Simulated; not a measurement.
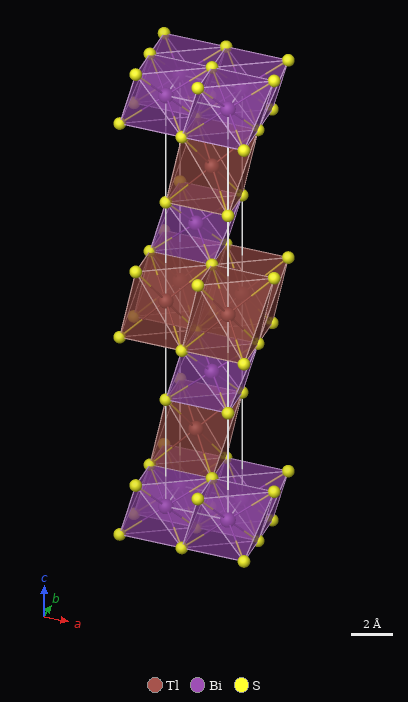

**Figure 1.** The structure as given in the input (polyhedral view of the cell 3 times as large as that of the calculation, set on its symmetry axes, seen slightly off an axis; polyhedra are completed across the faces of the cell).

# TlBiS2: single-point calculation

TlBiS2 (R-3m, 4 atoms in the cell), computed with DFT, LDA, all-electron LAPW, scalar-relativistic, no spin polarisation.

It belongs to a series of runs on one base structure; here: product, LAPW.

Log:
```
LAPW: plane waves up to 7.495 Å⁻¹, error target 5.0e-4 eV per atom; small_component_spin mean_spin; S in spheres of 1.233 Å, 14 of its electrons in bands, Dirac shells []; Tl in spheres of 1.587 Å, 35 of its electrons in bands, Dirac shells []; Bi in spheres of 1.580 Å, 37 of its electrons in bands, Dirac shells [] (how accurate: hamiltonian.pseudopotentials.lapw.basis_error, Limitations)
Engine: dft, x86_64-unknown-linux-gnu
Pseudopotentials: kind: all_electron
Pseudopotential: Tl, LAPW, valence charge 35, lapw/all_electron/scalar/gaussian/Tl, Koelling and Harmon's equation, gaussian nucleus
Pseudopotential: Bi, LAPW, valence charge 37, lapw/all_electron/scalar/gaussian/Bi, Koelling and Harmon's equation, gaussian nucleus
Pseudopotential: S, LAPW, valence charge 14, lapw/all_electron/scalar/gaussian/S, Koelling and Harmon's equation, gaussian nucleus
Functional definition: SPW92
  exchange = slater_x
  correlation = pw_c
Crystal: 4 atoms, lattice volume = 100.800 Å³
Basis set: ecut = 214.02190776746318 eV, 695 PW (Γ), FFT grids on a1−a3, a2−a3, a3, exchange–correlation at level 2
Bands: 60, of which v1, the nominal top of the filled ones, is band 50 counted from 1 (49 counted from 0)
Symmetry: 12 space group operations
Space group: R-3m (ITA 166), of the structure as read, at distance tolerance 4.7e-5 Å
k-points: 44 of 343
Non-local potential: Tl, projectors of the file, none
Non-local potential: Bi, projectors of the file, none
Non-local potential: S, projectors of the file, none
Initial density: superposition of atomic densities (chi_scale 0.1, normalization cell, long waves kept (reshape's long-wave potential 0.69 eV rms))
Initial wavefunctions: plane waves of lowest kinetic energy (no species holds an atomic orbital)
Functional: x = slater, c = lda
iter 1 solved again at ethr=2.60e-3 eV; its pass at ethr=1.00e-1 eV (dr2=2.60e0 eV) is discarded
SCF iter   1: F=—  HF=-1157537.364788 eV  |F-HF|=—  |Δ(HF+E_count)|=         —  Δρ=3.35e-2  dr2=2.60e0  ethr=2.60e-3  ⟨swp⟩=2.0  Hψ=16422  notcnv=0
preconditioner: auto → Resta (q_TF=auto, 2.725 Å⁻¹)  ε∞=3.1  [insulator: Δε(μ)=0.487 eV  Ē_g=16.335 eV  σ=0.020 eV  W_gap=1.00  n_scr=30 (ndim 8)  ℏωp=23.4 eV  f_vac=0.075  D(μ)=0.00/eV (n_scr^D=0)  ε∞_Penn≈3.1]
iter 2 solved again at ethr=1.60e-4 eV; its pass at ethr=2.60e-3 eV (dr2=1.60e-1 eV) is discarded
SCF iter   2: F=—  HF=-1157536.517277 eV  |F-HF|=—  |Δ(HF+E_count)|=   8.48e-1  Δρ=9.64e-3  dr2=1.60e-1  ethr=1.60e-4  ⟨swp⟩=2.0  Hψ=13691  notcnv=0
preconditioner: auto → Kerker (q_TF=auto, 2.725 Å⁻¹)  [metal: Δε(μ)=0.015 eV  Ē_g=16.567 eV  σ=0.020 eV  W_gap=0.19  n_scr=30 (ndim 8)  ℏωp=23.4 eV  f_vac=0.092  D(μ)=0.14/eV (n_scr^D=0)]
SCF iter   3: F=—  HF=-1157536.500800 eV  |F-HF|=—  |Δ(HF+E_count)|=         —  Δρ=7.85e-3  dr2=1.30e-1  ethr=1.60e-4  ⟨swp⟩=2.0  Hψ=7501  notcnv=0
the basis was enlarged: its passes take 3.9 MiB over the memory plan, 2 of 2 planned eigensolver slots
SCF iter   4: F=—  HF=-1157536.479836 eV  |F-HF|=—  |Δ(HF+E_count)|=   2.10e-2  Δρ=1.60e-3  dr2=9.35e-3  ethr=1.30e-4  ⟨swp⟩=2.7  Hψ=7726  notcnv=0
SCF iter   5: F=—  HF=-1157536.477190 eV  |F-HF|=—  |Δ(HF+E_count)|=   2.65e-3  Δρ=7.89e-4  dr2=2.86e-3  ethr=9.35e-6  ⟨swp⟩=2.0  Hψ=7799  notcnv=0
SCF iter   6: F=—  HF=-1157536.476485 eV  |F-HF|=—  |Δ(HF+E_count)|=   7.05e-4  Δρ=4.40e-4  dr2=9.80e-4  ethr=2.86e-6  ⟨swp⟩=2.0  Hψ=7750  notcnv=0
SCF iter   7: F=—  HF=-1157536.476457 eV  |F-HF|=—  |Δ(HF+E_count)|=   2.82e-5  Δρ=1.96e-4  dr2=3.16e-4  ethr=9.80e-7  ⟨swp⟩=2.0  Hψ=7740  notcnv=0
SCF iter   8: F=—  HF=-1157536.476317 eV  |F-HF|=—  |Δ(HF+E_count)|=   1.40e-4  Δρ=1.24e-4  dr2=9.52e-5  ethr=3.16e-7  ⟨swp⟩=2.0  Hψ=7728  notcnv=0
SCF iter   9: F=—  HF=-1157536.476299 eV  |F-HF|=—  |Δ(HF+E_count)|=   1.82e-5  Δρ=6.27e-5  dr2=7.61e-6  ethr=9.52e-8  ⟨swp⟩=2.0  Hψ=7730  notcnv=0
SCF iter  10: F=—  HF=-1157536.476298 eV  |F-HF|=—  |Δ(HF+E_count)|=   1.00e-6  Δρ=2.80e-5  dr2=1.09e-6  ethr=7.61e-9  ⟨swp⟩=2.0  Hψ=7730  notcnv=0
SCF iter  11: F=—  HF=-1157536.476298 eV  |F-HF|=—  |Δ(HF+E_count)|=   3.89e-7  Δρ=6.90e-6  dr2=6.79e-8  ethr=1.09e-9  ⟨swp⟩=2.9  Hψ=7791  notcnv=0
SCF iter  12: F=-1157536.476298 eV  HF=-1157536.476298 eV  |F-HF|=5.12e-9  |Δ(HF+E_count)|=   3.75e-8  Δρ=2.96e-6  dr2=1.17e-8  ethr=6.79e-11  ⟨swp⟩=2.9  Hψ=7824  notcnv=0
SCF 1 converged in 12 iterations: F = -1157536.476298 eV  dr2 = 1.17e-8
```

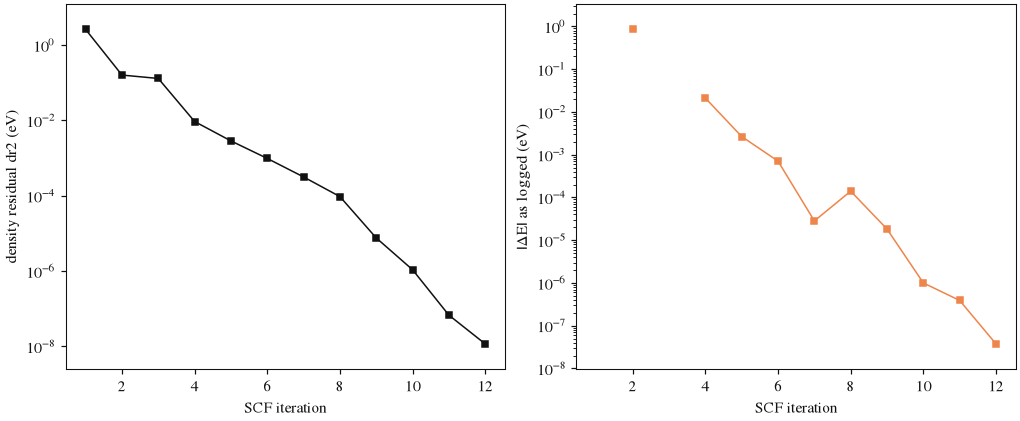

**Figure 2.** Convergence of the self-consistent field: density residual dr2 and size of the energy change against the SCF iteration. The residual falls at every step.

```
SCF converged after 12 iterations
Free energy (F): -1157536.476298 eV
Harris-Foulkes:  -1157536.476298 eV  (|F-HF|=5.12e-9)
Internal energy: -1157536.476182 eV  (E = F + TS)
E sigma→0 (E₀):  -1157536.476240 eV
Entropy (-TS):   -0.000116 eV (-0.029 meV/atom)
Fermi energy:    11.754592 eV
--- Per-component energies (eV) ---
  E_band       = -7062.544291
  E_kinetic    = 1331242.251053
  E_xc         = -21878.510098
  E_electrostatic = -2466900.217137  (all electrons and nuclei)
  E_smearing   = -0.000116  (= −TS)
  E_closure    = 0.000000  (closes the sum)
  E_atoms      = -1157518.009776  (free atoms, spherical and without spin; not in F)
  Σ components = -1157536.476298   (vs F -1157536.476298, Δ=0.00e0)
  Basis errors (estimates in eV, not in F): energy 1.8e-4 per atom: plane waves 1.7e-4 (9.3e-5 summed), levels above the bands 3.1e-189, relativity 3.9e-9, radial functions 1.7e-5, core shells 6.7e-8; eigenvalues (radial functions only) 2.9e-5; not estimated: angular momenta, meshes, grids; target (lapw.basis_error) 5.0e-4; muffin-tin radii S 1.233 Å, Tl 1.587 Å, Bi 1.580 Å
--- Forces (eV/Å), atoms counted from 1 ---
  atom   1  Tl     0.00000000    -0.00000000    -0.00000000
  atom   2  Bi    -0.00000000     0.00000000     0.00000000
  atom   3  S      0.00000000     0.00000000    -0.00128279
  atom   4  S      0.00000000    -0.00000000     0.00128279
  max |Σ_I F_I| component: 2.17e-19 eV/Å
--- Stress (GPa, compression-positive) ---
        0.024494       0.000000      -0.000000
        0.000000       0.024494      -0.000000
       -0.000000      -0.000000       0.022552
  P = ⅓ Tr σ = 0.0238 GPa (0.238 kbar)
--- Band table (eV; the first three rows and the last of 44) ---
  k-point 0: bands = ["-192.7632", "-192.7632", "-141.9506", "-138.4639", "-138.4639", "-138.4639", "-138.4639", "-138.4628", "-138.4628", "-137.1884", "-137.1849", "-137.1849", "-137.1848", "-137.1821", "-137.1821", "-137.1820", "-114.4415", "-97.8322", "-97.8314", "-97.8265", "-97.8265", "-97.8250", "-97.8249", "-97.8249", "-80.0769", "-80.0729", "-80.0729", "-59.5494", "-59.5494", "-59.5274", "-11.4889", "-11.4889", "-11.4806", "-11.4634", "-11.4634", "-2.9294", "-0.9470", "0.8595", "0.8595", "0.8830", "0.9557", "0.9557", "2.1936", "6.1500", "9.1538", "9.1995", "9.1995", "9.8300", "9.8300", "11.7267", "11.7825", "13.2874", "13.2874", "17.2383", "17.9294", "17.9294", "18.1883", "18.4461", "18.4461", "19.8389"]
  k-point 1: bands = ["-192.7632", "-192.7632", "-141.9506", "-138.4639", "-138.4639", "-138.4639", "-138.4639", "-138.4628", "-138.4628", "-137.1884", "-137.1849", "-137.1849", "-137.1848", "-137.1821", "-137.1821", "-137.1820", "-114.4415", "-97.8322", "-97.8314", "-97.8265", "-97.8265", "-97.8250", "-97.8249", "-97.8249", "-80.0769", "-80.0729", "-80.0729", "-59.5494", "-59.5494", "-59.5274", "-11.4932", "-11.4836", "-11.4766", "-11.4662", "-11.4628", "-2.7319", "-0.8932", "0.8614", "0.8838", "0.9072", "0.9523", "0.9688", "2.1615", "5.7549", "8.4363", "8.8829", "9.1554", "9.7496", "9.9459", "10.8376", "12.7300", "13.7175", "14.3155", "16.0075", "16.7110", "17.2153", "17.6647", "18.7387", "19.3641", "20.0793"]
  k-point 2: bands = ["-192.7632", "-192.7632", "-141.9506", "-138.4639", "-138.4639", "-138.4639", "-138.4639", "-138.4628", "-138.4628", "-137.1884", "-137.1849", "-137.1849", "-137.1848", "-137.1821", "-137.1821", "-137.1820", "-114.4415", "-97.8322", "-97.8314", "-97.8265", "-97.8265", "-97.8250", "-97.8249", "-97.8249", "-80.0769", "-80.0729", "-80.0729", "-59.5496", "-59.5494", "-59.5274", "-11.5047", "-11.4767", "-11.4750", "-11.4632", "-11.4565", "-2.1713", "-0.7748", "0.8421", "0.9158", "0.9466", "0.9683", "0.9859", "1.8479", "5.5389", "6.9234", "8.3458", "8.9729", "9.5420", "9.9053", "10.5665", "13.4401", "13.8220", "14.4422", "15.8421", "16.3722", "16.6823", "17.2181", "19.2577", "19.7791", "20.4407"]
  k-point 43: bands = ["-192.7632", "-192.7632", "-141.9506", "-138.4639", "-138.4639", "-138.4639", "-138.4639", "-138.4628", "-138.4628", "-137.1884", "-137.1849", "-137.1849", "-137.1848", "-137.1821", "-137.1821", "-137.1820", "-114.4415", "-97.8322", "-97.8314", "-97.8265", "-97.8265", "-97.8250", "-97.8249", "-97.8249", "-80.0769", "-80.0729", "-80.0729", "-59.5494", "-59.5494", "-59.5274", "-11.4932", "-11.4836", "-11.4765", "-11.4662", "-11.4628", "-2.6549", "-1.0992", "0.8251", "0.8838", "0.9038", "0.9359", "0.9524", "2.6062", "5.4846", "8.1789", "8.7866", "8.9383", "9.8912", "10.5323", "11.2479", "12.8445", "13.3338", "13.7447", "15.9418", "16.2241", "16.9604", "17.7415", "19.0347", "19.2921", "20.5926"]
```

This output came from the following input.

Input file:
```yaml
crystal:
  lattice:
    - [2.0267500969, 1.170144714, 7.0838391726]
    - [-2.0267500969, 1.170144714, 7.0838391726]
    - [0.0, -2.340289428, 7.0838391726]
  atoms:
    - { symbol: Tl, position: [0.5, 0.5, 0.5] }
    - { symbol: Bi, position: [0.0, 0.0, 0.0] }
    - { symbol: S, position: [0.2598960515, 0.2598960515, 0.2598960515] }
    - { symbol: S, position: [0.7401039485, 0.7401039485, 0.7401039485] }
kpoints:
  mp_grid: { grid: [7, 7, 7] }
scf:
  occupations: { method: fermi_dirac, width: 0.02 }
hamiltonian:
  xc: lda
  pseudopotentials: { kind: all_electron, lapw: { basis_error: 0.0005 } }
output:
  forces: true
  stress: true
  eigenvalues: true
```

Run as:
```bash
dft run input.yaml --threads 2 --pin off --max-ram 5120MiB --backend cpu --events-out ev --progress --plain --runs-dir out
```

Results in brief:

| quantity | value |
| --- | --- |
| outcome | converged |
| space group (tolerance 0.01 Å) | R-3m (166) |
| electrons in bands (core shells apart) | 100 |
| free energy | −1157536.4763 eV |
| Fermi energy | 11.755 eV |
| pressure | 0.02 GPa |
| largest force (length of the vector) | 0.001 eV/Å |
| hardware | 2 threads of Intel Xeon (Granite Rapids), 64 GiB of memory available, shared host |
| wall time | 16 s (CPU time 31 s) |
| peak memory | 0.66 GiB |

Notes:

Spin–orbit coupling is left out, which matters for Bi and Tl.
